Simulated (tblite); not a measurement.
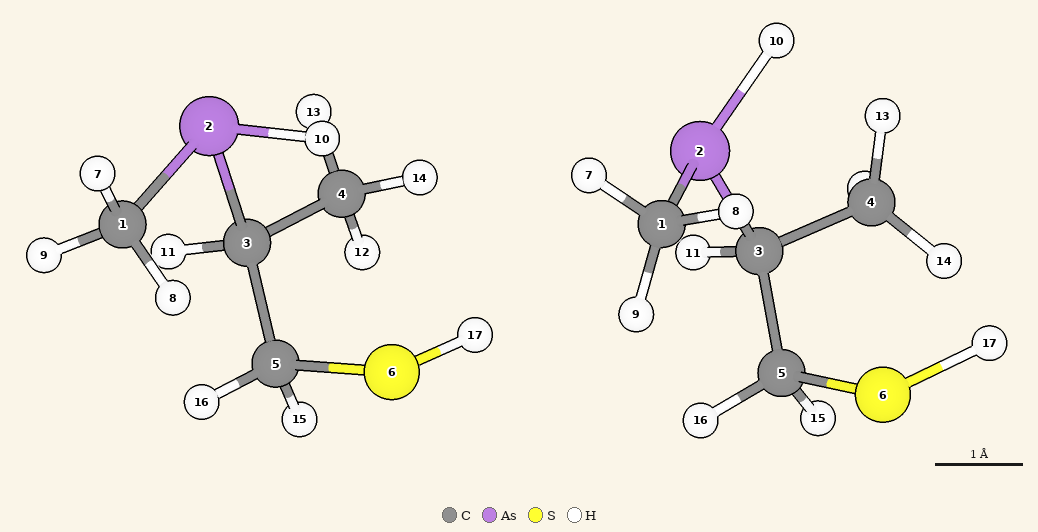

Two geometries of C4H11AsS, drawn at one scale. One is the start of a relaxation, the other its converged end. The picture is a ball-and-stick view, seen from a free direction.

The calculation used GFN2-xTB geometry optimisation, gas phase (tblite 0.8.0). 

Which geometry has the lower energy?

The left one is the relaxed one. Over 134 geometry steps the energy falls by 182.8 kJ/mol. H10 moves most after the best rigid fit: 1.55 Å. Largest moves by element: H 1.55 Å, As 0.49 Å, S 0.45 Å, C 0.33 Å. Near-neighbour distances that change, for instance: As2–C3 1.915 → 2.009 Å, As2–H10 1.572 → 1.503 Å, S6–H17 1.399 → 1.330 Å, C1–H8 1.132 → 1.088 Å. Bond angles that change, for instance: C1–As2–H10 111.8° → 94.8°, C5–S6–H17 112.8° → 96.5°, C1–As2–C3 115.9° → 99.8°. Among other motions, groups turn about C3–C4 by about 55°.

Cost: the GFN2-xTB geometry optimisation behind this (17 atoms in its input) needed 0.78 s (wall time) on one thread of Arm Neoverse V2, with a peak memory of 0.18 GiB. The host was shared with other jobs.
